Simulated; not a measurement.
# Thickness series of a HfN/AlN/TaN junction, part 5 of 8

Aim: the conductance of HfN/AlN/TaN junctions as the barrier thickens. The lower electrode is HfN rock salt(001), the upper one TaN rock salt(001); the barrier is AlN zinc blende(001) (N and N faces). In the first transport cell, after relaxation, the nearest pair of electrode and barrier is Hf–N at 2.28 Å, at a slant, at the lower face and Ta–N at 2.17 Å, at a slant, at the upper one. All share a net of side 3.203 Å, which strains the lower electrode by +0.0 %, the upper one by +2.5 % and the barrier by +2.9 %, against typed lattice constants near PBE's. The first steps treat the bulk electrodes alone.

PBE DFT, plane waves, PAW files (the session's first sound run).

So far, transmission at the energy nearest the Fermi level, one spin: step 5 (the open system: T(E)) 4.7e-5. Also channels at the energy nearest the Fermi level, one spin: step 5 1.44.

### Step 6. Conductance, atomic planes in the barrier 5, gap between the electrodes 8.05 Å

Level of this step: PBE DFT, plane waves, PAW files; ballistic transmission by layer matching between semi-infinite leads.

System of this step: HfN/AlN/TaN. The cell holds 53 atoms: 27 N, 12 Hf, 2 Al and 12 Ta. Cell: a = 3.203 Å, b = 3.203 Å, c = 71.396 Å, α = 90.0°, β = 90.0°, γ = 90.0°. Regions: left electrode, 24 atoms (12 N and 12 Hf); barrier, 5 atoms (3 N and 2 Al); right electrode, 24 atoms (12 N and 12 Ta). Vacuum lies along c.

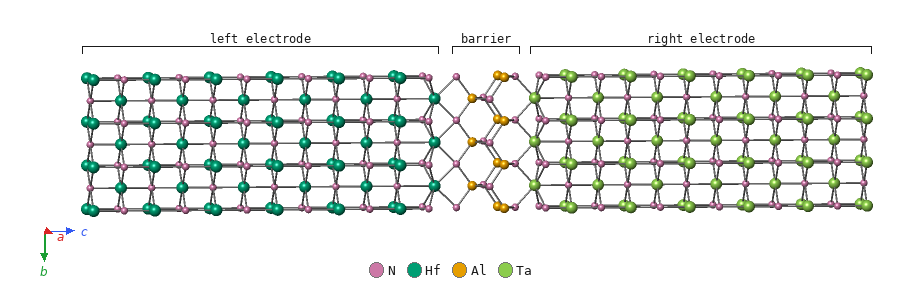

The cell of this step (nitrogen pink, hafnium teal, aluminium orange, tantalum green). 1×3×1 cells are drawn. Some periodic images of atoms are drawn too.

The conductance needs T(E) within ten thermal energies of the Fermi level, on steps under 1.5 kT, and a finer mesh (26×26), since the current can rest on few wavevectors.

input.yaml

```yaml
crystal:
  lattice:
    - [3.203, 0.0, 0.0]
    - [0.0, 3.203, 0.0]
    - [0.0, 0.0, 71.3957240272]
  atoms:
    - { symbol: "N", position: [0.5, 0.5, 0.0980450874] }
    - { symbol: Hf, position: [0.0, 0.0, 0.0980450874] }
    - { symbol: "N", position: [0.0, 0.0, 0.1299381184] }
    - { symbol: Hf, position: [0.5, 0.5, 0.1299381184] }
    - { symbol: "N", position: [0.5, 0.5, 0.1618311495] }
    - { symbol: Hf, position: [0.0, 0.0, 0.1618311495] }
    - { symbol: "N", position: [0.0, 0.0, 0.1937241806] }
    - { symbol: Hf, position: [0.5, 0.5, 0.1937241806] }
    - { symbol: "N", position: [0.5, 0.5, 0.2256172117] }
    - { symbol: Hf, position: [0.0, 0.0, 0.2256172117] }
    - { symbol: "N", position: [0.0, 0.0, 0.2575102428] }
    - { symbol: Hf, position: [0.5, 0.5, 0.2575102428] }
    - { symbol: "N", position: [0.5, 0.5, 0.2894032739] }
    - { symbol: Hf, position: [0.0, 0.0, 0.2894032739] }
    - { symbol: "N", position: [0.0, 0.0, 0.3212963049] }
    - { symbol: Hf, position: [0.5, 0.5, 0.3212963049] }
    - { symbol: "N", position: [0.5, 0.5, 0.353189336] }
    - { symbol: Hf, position: [0.0, 0.0, 0.353189336] }
    - { symbol: "N", position: [0.0, 0.0, 0.3850823671] }
    - { symbol: Hf, position: [0.5, 0.5, 0.3850823671] }
    - { symbol: "N", position: [0.5, 0.5, 0.4169753982] }
    - { symbol: Hf, position: [0.0, 0.0, 0.4169753982] }
    - { symbol: "N", position: [0.0, 0.0, 0.4465607086] }
    - { symbol: Hf, position: [0.5, 0.5, 0.4558685847] }
    - { symbol: "N", position: [0.5, 0.0, 0.478573141] }
    - { symbol: Al, position: [0.5, 0.5, 0.4950453721] }
    - { symbol: "N", position: [0.0, 0.5, 0.509913481] }
    - { symbol: Al, position: [0.0, 0.0, 0.5249981601] }
    - { symbol: "N", position: [0.5, 0.0, 0.5395883044] }
    - { symbol: "N", position: [0.0, 0.0, 0.567983058] }
    - { symbol: Ta, position: [0.5, 0.5, 0.5600647222] }
    - { symbol: "N", position: [0.5, 0.5, 0.5950793716] }
    - { symbol: Ta, position: [0.0, 0.0, 0.5950793716] }
    - { symbol: "N", position: [0.0, 0.0, 0.6257669257] }
    - { symbol: Ta, position: [0.5, 0.5, 0.6257669257] }
    - { symbol: "N", position: [0.5, 0.5, 0.6564544798] }
    - { symbol: Ta, position: [0.0, 0.0, 0.6564544798] }
    - { symbol: "N", position: [0.0, 0.0, 0.6871420339] }
    - { symbol: Ta, position: [0.5, 0.5, 0.6871420339] }
    - { symbol: "N", position: [0.5, 0.5, 0.717829588] }
    - { symbol: Ta, position: [0.0, 0.0, 0.717829588] }
    - { symbol: "N", position: [0.0, 0.0, 0.7485171421] }
    - { symbol: Ta, position: [0.5, 0.5, 0.7485171421] }
    - { symbol: "N", position: [0.5, 0.5, 0.7792046962] }
    - { symbol: Ta, position: [0.0, 0.0, 0.7792046962] }
    - { symbol: "N", position: [0.0, 0.0, 0.8098922503] }
    - { symbol: Ta, position: [0.5, 0.5, 0.8098922503] }
    - { symbol: "N", position: [0.5, 0.5, 0.8405798044] }
    - { symbol: Ta, position: [0.0, 0.0, 0.8405798044] }
    - { symbol: "N", position: [0.0, 0.0, 0.8712673585] }
    - { symbol: Ta, position: [0.5, 0.5, 0.8712673585] }
    - { symbol: "N", position: [0.5, 0.5, 0.9019549126] }
    - { symbol: Ta, position: [0.0, 0.0, 0.9019549126] }
kpoints:
  mp_grid: { grid: [8, 8, 1] }
scf:
  occupations: { method: fermi_dirac, width: 0.1 }
  max_iter: 150
hamiltonian:
  xc: pbe
output:
  transmission:
    kmesh: [26, 26]
    e_range: [-0.26, 0.27]
    de: 0.0375
    leads: [[10, 12], [41, 43]]
```

The run is started by

```sh
$ dft run input.yaml --threads 8 --pin off --max-ram 24576MiB --backend cpu --events-out ev --progress --plain --runs-dir out
```

Numbers of over 12 decimals in the logs are rounded to 6 here.

Output:

```text
[...]
Crystal: 53 atoms, lattice volume = 732.464 Å³
Basis set: ecut = 420 eV, 14375 PW (Γ)
Bands: 366, of which v1, the nominal top of the filled ones, is band 305 counted from 1 (304 counted from 0)
Symmetry: 4 space group operations
[...]
k-points: 25 of 64
[...]
SCF iter   1: F=—  HF=-319348.445786 eV  |F-HF|=—  |Δ(HF+E_count)|=         —  Δρ=1.02e-2  dr2=4.23e2  ethr=1.77e-3  ⟨swp⟩=7.0  Hψ=37936  notcnv=0  defer=142
[...]
SCF iter  12: F=-319347.787678 eV  HF=-319347.787678 eV  |F-HF|=1.57e-8  |Δ(HF+E_count)|=   9.08e-9  Δρ=7.30e-7  dr2=2.16e-8  ethr=1.64e-11  ⟨swp⟩=12.5  Hψ=36283  notcnv=0
SCF 1 converged in 12 iterations: F = -319347.787678 eV  dr2 = 2.16e-8
[...]
transmission: 1084 of 10780 steps passed
transmission: 2160 of 10780 steps passed
[...]
transmission: 10780 of 10780 steps passed
SCF converged after 12 iterations
Free energy (F): -319347.787678 eV
[...]
Internal energy: -319347.063292 eV  (E = F + TS)
E sigma→0 (E₀):  -319347.425485 eV
Entropy (-TS):   -0.724386 eV (-13.668 meV/atom)
Fermi energy:    16.497610 eV
[...]
--- Band table (eV; the first three rows and the last of 25) ---
  k-point 0: bands = [... 301 lower, 14.4188, 14.5178, 14.6432, 14.7072, 14.7078, 14.7309, 15.0700, 15.2935, ... 57 higher]
  k-point 1: bands = [... 301 lower, 14.8420, 14.8835, 15.1148, 15.1277, 15.2132, 15.2726, 15.3135, 15.4736, ... 57 higher]
  k-point 2: bands = [... 301 lower, 15.8637, 15.9322, 15.9929, 16.1236, 16.1292, 16.1767, 16.2562, 16.3619, ... 57 higher]
  k-point 24: bands = [... 301 lower, 15.2877, 15.6475, 15.6755, 15.6803, 15.7149, 15.9031, 16.5604, 16.5666, ... 57 higher]
--- Transmission ---
  basis      : 89 plane waves across, 55 finite elements along
  points     : 196, standing for a mesh of 26 x 26
  filling    : by the input's occupations and mesh, since the crystals that have channels conduct as metals do. If one of these is a semiconductor, that mesh has misplaced its level
[...]
filled         : 7.5 meV under the level at which it is neutral
    channels       : 1.431953e0 a spin
    conductance    : 1.0551e15 S/m² at 300 K; may be off by some 0.0 % by where its bands' edges are placed, 4.1 % from the k-mesh, 0.3 % from the distance to neutral
    slowest decay  : 0.1460 /Å at (0.0385, 0.3077)
[...]
filled         : 3.6 meV under the level at which it is neutral
    channels       : 1.991124e0 a spin
[...]
slowest decay  : 0.0235 /Å at (0.2308, 0.1923)
  junction   : crystal 0 to crystal 1, 18.83 to 51.65 Å
    transmission   : 3.306162e-3 a spin
    conductance    : 1.9484e12 S/m² at 300 K (2.4235e12 on every other point, 1.9514e12 on every other energy)
    error estimate : 0.2 % from the energy spacing and 3.4 % from band edges of the leads and from resonances (wavevectors taken as independent; lower de), 26.8 % from the k-mesh, 31.0 % from the steps of its leads' Hamiltonians or their offsets (lay more layers), 0.4 % from the distance to neutral
    resistance     : 5.1244e-1 Ω µm² beyond half of each lead's own
```

It took 10 min on 8 threads of Arm Neoverse V2, shared host; peak memory 11 GiB; 67 min of CPU time.

Numbers from this step:

```yaml
free_energy: -319347.7877 eV
fermi_energy: 16.50 eV
transmission_at_the_energy_nearest_the_fermi_level_one_spin: 0.003306
channels_at_the_energy_nearest_the_fermi_level_one_spin: 1.432
channels_of_the_upper_lead: 1.991
ballistic_conductance_of_the_lower_lead: 1.06e15 S/m²
ballistic_conductance_of_the_upper_lead: 1.50e15 S/m²
junction_conductance: 1.95e12 S/m²
error_estimates_by_source_in_the_log_s_order: 0.2, 3.4, 26.8, 31, 0.4 %
added_resistance_times_area: 0.5124 Ω um²
```

One spin. Transmission, zone mean against energy, zero at the Fermi level:

| energy (eV) | transmission, zone mean |
| --- | --- |
| -0.260 | 0.00412 |
| -0.223 | 0.00366 |
| -0.185 | 0.00361 |
| -0.147 | 0.00363 |
| -0.110 | 0.00324 |
| -0.072 | 0.00239 |
| -0.035 | 0.00213 |
| 0.003 | 0.00331 |
| 0.040 | 0.00247 |
| 0.077 | 0.00238 |
| 0.115 | 0.00200 |
| 0.152 | 0.00166 |
| 0.190 | 0.00137 |
| 0.228 | 0.00158 |
| 0.265 | 0.00134 |

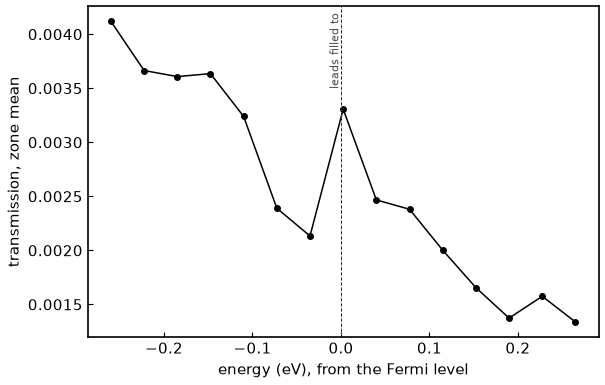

Transmission, zone mean, plotted against energy.

One spin. Table of open channels, zone mean by energy, zero at the Fermi level:

| energy (eV) | lower lead | upper lead |
| --- | --- | --- |
| -0.260 | 1.30 | 1.88 |
| -0.223 | 1.30 | 1.90 |
| -0.185 | 1.33 | 1.98 |
| -0.147 | 1.37 | 1.92 |
| -0.110 | 1.38 | 1.94 |
| -0.072 | 1.36 | 1.95 |
| -0.035 | 1.36 | 1.97 |
| 0.003 | 1.43 | 1.99 |
| 0.040 | 1.42 | 1.97 |
| 0.077 | 1.43 | 2.04 |
| 0.115 | 1.43 | 2.09 |
| 0.152 | 1.40 | 2.07 |
| 0.190 | 1.44 | 2.10 |
| 0.228 | 1.41 | 2.09 |
| 0.265 | 1.44 | 2.06 |

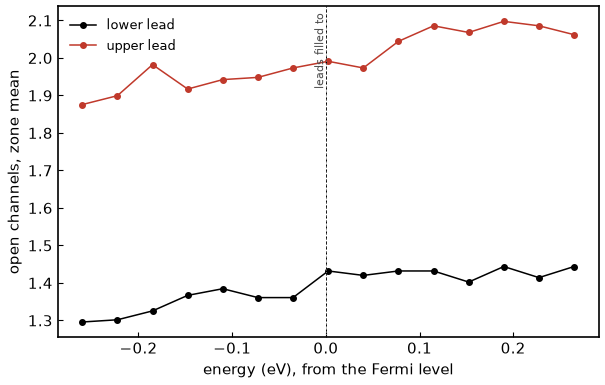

Open channels, zone mean, plotted against energy.

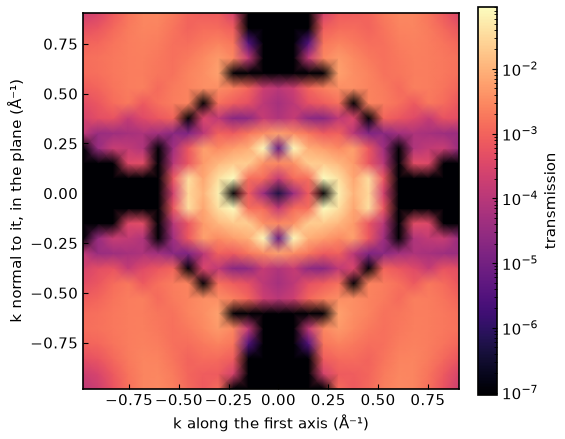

Transmission over k1 and k2. At 0.0025 eV from the Fermi level; zeros and values more than six decades under the largest are shown at that floor.

G = 1.9e12 S/m² (1/G = 0.513 Ω µm²). The largest error estimate is 31 %, from the leads' potential steps. In the worse lead the potential repeats within 12 meV, which the program lets pass, though it still puts 31 % of error on the junction's conductance through them. By hand, Landauer's formula with T at one energy: G = (e²/h) ΣT / A = 3.874e-5 S × 0.00661 / 10.26 Å² = 2.5e12 S/m², with T summed over both spins. The printed value averages T over the Fermi window and is 0.78 times this.

### Step 7. Conductance, atomic planes in the barrier 7, gap between the electrodes 10.18 Å

System of this step: HfN/AlN/TaN. The cell holds 55 atoms: 28 N, 12 Hf, 3 Al and 12 Ta. Its edges and angles: a = 3.203 Å, b = 3.203 Å, c = 73.523 Å, α = 90.0°, β = 90.0°, γ = 90.0°. Regions: left electrode, 24 atoms (12 N and 12 Hf); barrier, 7 atoms (4 N and 3 Al); right electrode, 24 atoms (12 N and 12 Ta). Vacuum lies along c.

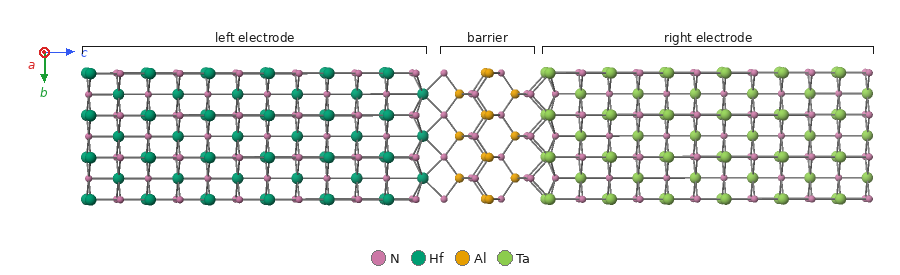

The cell of this step (nitrogen pink, hafnium teal, aluminium orange, tantalum green). 1×3×1 cells are drawn. Some periodic images of atoms are drawn too.

Barrier layers are added or taken out in the middle, and the relaxed faces stay.

input.yaml

```yaml
crystal:
  lattice:
    - [3.203, 0.0, 0.0]
    - [0.0, 3.203, 0.0]
    - [0.0, 0.0, 73.5229196881]
  atoms:
    - { symbol: "N", position: [0.5, 0.5, 0.0952084062] }
    - { symbol: Hf, position: [0.0, 0.0, 0.0952084062] }
    - { symbol: "N", position: [0.0, 0.0, 0.1261786948] }
    - { symbol: Hf, position: [0.5, 0.5, 0.1261786948] }
    - { symbol: "N", position: [0.5, 0.5, 0.1571489835] }
    - { symbol: Hf, position: [0.0, 0.0, 0.1571489835] }
    - { symbol: "N", position: [0.0, 0.0, 0.1881192721] }
    - { symbol: Hf, position: [0.5, 0.5, 0.1881192721] }
    - { symbol: "N", position: [0.5, 0.5, 0.2190895608] }
    - { symbol: Hf, position: [0.0, 0.0, 0.2190895608] }
    - { symbol: "N", position: [0.0, 0.0, 0.2500598494] }
    - { symbol: Hf, position: [0.5, 0.5, 0.2500598494] }
    - { symbol: "N", position: [0.5, 0.5, 0.2810301381] }
    - { symbol: Hf, position: [0.0, 0.0, 0.2810301381] }
    - { symbol: "N", position: [0.0, 0.0, 0.3120004267] }
    - { symbol: Hf, position: [0.5, 0.5, 0.3120004267] }
    - { symbol: "N", position: [0.5, 0.5, 0.3429707154] }
    - { symbol: Hf, position: [0.0, 0.0, 0.3429707154] }
    - { symbol: "N", position: [0.0, 0.0, 0.373941004] }
    - { symbol: Hf, position: [0.5, 0.5, 0.373941004] }
    - { symbol: "N", position: [0.5, 0.5, 0.4049112927] }
    - { symbol: Hf, position: [0.0, 0.0, 0.4049112927] }
    - { symbol: "N", position: [0.0, 0.0, 0.4336406287] }
    - { symbol: Hf, position: [0.5, 0.5, 0.4426792054] }
    - { symbol: "N", position: [0.5, 0.0, 0.464726864] }
    - { symbol: Al, position: [0.5, 0.5, 0.4807225137] }
    - { symbol: "N", position: [0.0, 0.5, 0.4951604523] }
    - { symbol: Al, position: [0.0, 0.0, 0.5096806534] }
    - { symbol: "N", position: [0.5, 0.0, 0.5241103789] }
    - { symbol: Al, position: [0.5, 0.5, 0.5387411107] }
    - { symbol: "N", position: [0.0, 0.5, 0.5529091269] }
    - { symbol: "N", position: [0.5, 0.5, 0.5804823517] }
    - { symbol: Ta, position: [0.0, 0.0, 0.5727931125] }
    - { symbol: "N", position: [0.0, 0.0, 0.6067947034] }
    - { symbol: Ta, position: [0.5, 0.5, 0.6067947034] }
    - { symbol: "N", position: [0.5, 0.5, 0.6365943925] }
    - { symbol: Ta, position: [0.0, 0.0, 0.6365943925] }
    - { symbol: "N", position: [0.0, 0.0, 0.6663940815] }
    - { symbol: Ta, position: [0.5, 0.5, 0.6663940815] }
    - { symbol: "N", position: [0.5, 0.5, 0.6961937705] }
    - { symbol: Ta, position: [0.0, 0.0, 0.6961937705] }
    - { symbol: "N", position: [0.0, 0.0, 0.7259934596] }
    - { symbol: Ta, position: [0.5, 0.5, 0.7259934596] }
    - { symbol: "N", position: [0.5, 0.5, 0.7557931486] }
    - { symbol: Ta, position: [0.0, 0.0, 0.7557931486] }
    - { symbol: "N", position: [0.0, 0.0, 0.7855928377] }
    - { symbol: Ta, position: [0.5, 0.5, 0.7855928377] }
    - { symbol: "N", position: [0.5, 0.5, 0.8153925267] }
    - { symbol: Ta, position: [0.0, 0.0, 0.8153925267] }
    - { symbol: "N", position: [0.0, 0.0, 0.8451922158] }
    - { symbol: Ta, position: [0.5, 0.5, 0.8451922158] }
    - { symbol: "N", position: [0.5, 0.5, 0.8749919048] }
    - { symbol: Ta, position: [0.0, 0.0, 0.8749919048] }
    - { symbol: "N", position: [0.0, 0.0, 0.9047915938] }
    - { symbol: Ta, position: [0.5, 0.5, 0.9047915938] }
kpoints:
  mp_grid: { grid: [8, 8, 1] }
scf:
  occupations: { method: fermi_dirac, width: 0.1 }
  max_iter: 150
hamiltonian:
  xc: pbe
output:
  transmission:
    kmesh: [26, 26]
    e_range: [-0.26, 0.27]
    de: 0.0375
    leads: [[10, 12], [43, 45]]
```

Output:

```text
[...]
Crystal: 55 atoms, lattice volume = 754.287 Å³
Basis set: ecut = 420 eV, 14765 PW (Γ)
Bands: 371, of which v1, the nominal top of the filled ones, is band 309 counted from 1 (308 counted from 0)
Symmetry: 4 space group operations
[...]
k-points: 25 of 64
[...]
SCF iter   1: F=—  HF=-320272.655125 eV  |F-HF|=—  |Δ(HF+E_count)|=         —  Δρ=1.02e-2  dr2=4.59e2  ethr=1.77e-3  ⟨swp⟩=6.9  Hψ=38901  notcnv=0  defer=144
[...]
SCF iter  12: F=-320271.973154 eV  HF=-320271.973154 eV  |F-HF|=7.96e-8  |Δ(HF+E_count)|=   1.60e-8  Δρ=1.33e-6  dr2=8.59e-8  ethr=1.62e-11  ⟨swp⟩=12.8  Hψ=42212  notcnv=0
SCF 1 converged in 12 iterations: F = -320271.973154 eV  dr2 = 8.59e-8
[...]
transmission: 1103 of 10976 steps passed
transmission: 2199 of 10976 steps passed
[...]
transmission: 10976 of 10976 steps passed
SCF converged after 12 iterations
Free energy (F): -320271.973154 eV
[...]
Internal energy: -320271.249130 eV  (E = F + TS)
E sigma→0 (E₀):  -320271.611142 eV
Entropy (-TS):   -0.724024 eV (-13.164 meV/atom)
Fermi energy:    16.256812 eV
[...]
--- Band table (eV; the first three rows and the last of 25) ---
  k-point 0: bands = [... 305 lower, 14.2247, 14.2800, 14.4063, 14.4664, 14.4671, 14.4907, 14.8341, 15.0527, ... 58 higher]
  k-point 1: bands = [... 305 lower, 14.6026, 14.6429, 14.8748, 14.8879, 14.9730, 15.0321, 15.0731, 15.2334, ... 58 higher]
  k-point 2: bands = [... 305 lower, 15.6182, 15.6914, 15.7522, 15.8827, 15.8886, 15.9360, 16.0171, 16.1211, ... 58 higher]
  k-point 24: bands = [... 305 lower, 15.0355, 15.4081, 15.4347, 15.4395, 15.4743, 15.6688, 16.3195, 16.3259, ... 58 higher]
--- Transmission ---
  basis      : 89 plane waves across, 56 finite elements along
  points     : 196, standing for a mesh of 26 x 26
[...]
filled         : 6.8 meV under the level at which it is neutral
    channels       : 1.431953e0 a spin
[...]
slowest decay  : 0.1456 /Å at (0.0385, 0.3077)
[...]
filled         : 3.4 meV under the level at which it is neutral
    channels       : 1.991124e0 a spin
[...]
slowest decay  : 0.0234 /Å at (0.2308, 0.1923)
  junction   : crystal 0 to crystal 1, 18.83 to 53.77 Å
    transmission   : 2.413708e-4 a spin
[...]
resistance     : 6.4352e0 Ω µm² beyond half of each lead's own
```

Elapsed: 11 min, on 8 threads; peak memory 12 GiB.

This step gave:

```yaml
free_energy: -320271.9732 eV
fermi_energy: 16.26 eV
transmission_at_the_energy_nearest_the_fermi_level_one_spin: 2.41e-4
step_of_the_lead_s_hamiltonian: 11.5 meV
potential_step_in_the_upper_lead: 11.8 meV
junction_conductance: 1.55e11 S/m²
error_estimates_by_source_in_the_log_s_order: 0.4, 0.2, 18.4, 22.9, 0.2 %
added_resistance_times_area: 6.435 Ω um²
```

One spin. Table of transmission, zone mean by energy, zero at the Fermi level:

| energy (eV) | transmission, zone mean |
| --- | --- |
| -0.260 | 3.6e-4 |
| -0.223 | 3.4e-4 |
| -0.185 | 3.0e-4 |
| -0.147 | 2.9e-4 |
| -0.110 | 2.6e-4 |
| -0.072 | 2.0e-4 |
| -0.035 | 1.9e-4 |
| 0.003 | 2.4e-4 |
| 0.040 | 2.0e-4 |
| 0.077 | 1.8e-4 |
| 0.115 | 1.6e-4 |
| 0.152 | 1.4e-4 |
| 0.190 | 1.3e-4 |
| 0.228 | 1.2e-4 |
| 0.265 | 1.0e-4 |

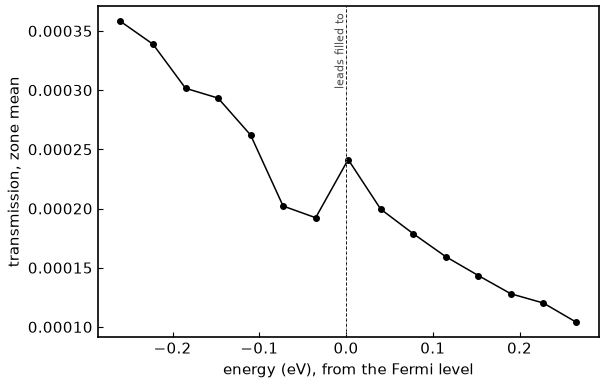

Transmission, zone mean against energy.

One spin. Table of open channels, zone mean by energy, zero at the Fermi level:

| energy (eV) | lower lead | upper lead |
| --- | --- | --- |
| -0.260 | 1.30 | 1.86 |
| -0.223 | 1.30 | 1.90 |
| -0.185 | 1.33 | 1.98 |
| -0.147 | 1.37 | 1.92 |
| -0.110 | 1.38 | 1.94 |
| -0.072 | 1.36 | 1.95 |
| -0.035 | 1.36 | 1.97 |
| 0.003 | 1.43 | 1.99 |
| 0.040 | 1.41 | 1.97 |
| 0.077 | 1.43 | 2.04 |
| 0.115 | 1.44 | 2.09 |
| 0.152 | 1.40 | 2.07 |
| 0.190 | 1.44 | 2.10 |
| 0.228 | 1.41 | 2.09 |
| 0.265 | 1.44 | 2.06 |

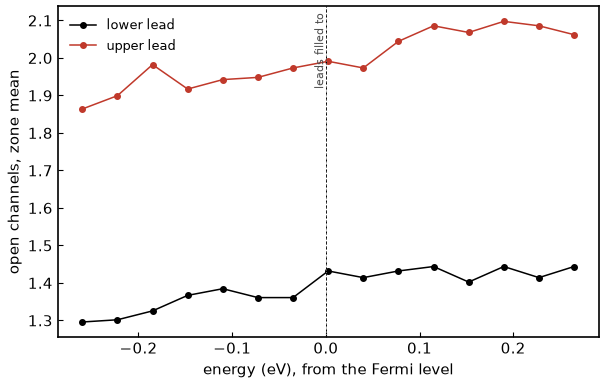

Open channels, zone mean, plotted against energy.

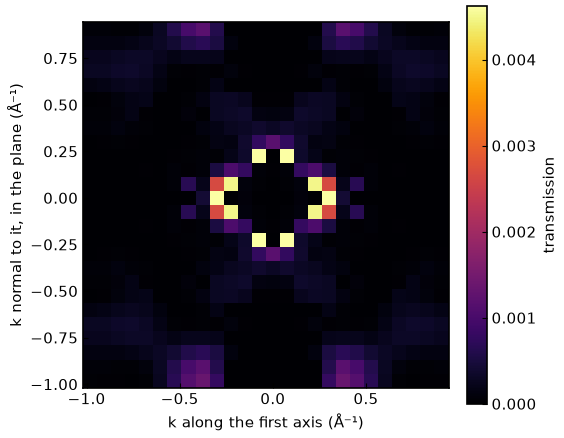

Transmission over k1 and k2. At 0.0025 eV from the Fermi level.

G = 1.6e11 S/m² (1/G = 6.44 Ω µm²), 0.080 times the step before of this kind. The largest error estimate is 23 %, from the leads' potential steps. In the worse lead the potential repeats within 12 meV, which the program lets pass, though it still puts 23 % of error on the junction's conductance through them.

(Part 5 of 8 ends here.)

[Logs are printed without paths, hosts, clocks, repeated set-up lines and the standing remarks that a program may print on its own settings, such as how far it seeks lower states.]

[Hosts, paths, dates, database ids (printed as entryN), source tags and the programs' standing remarks are cut or masked in the printed files.]
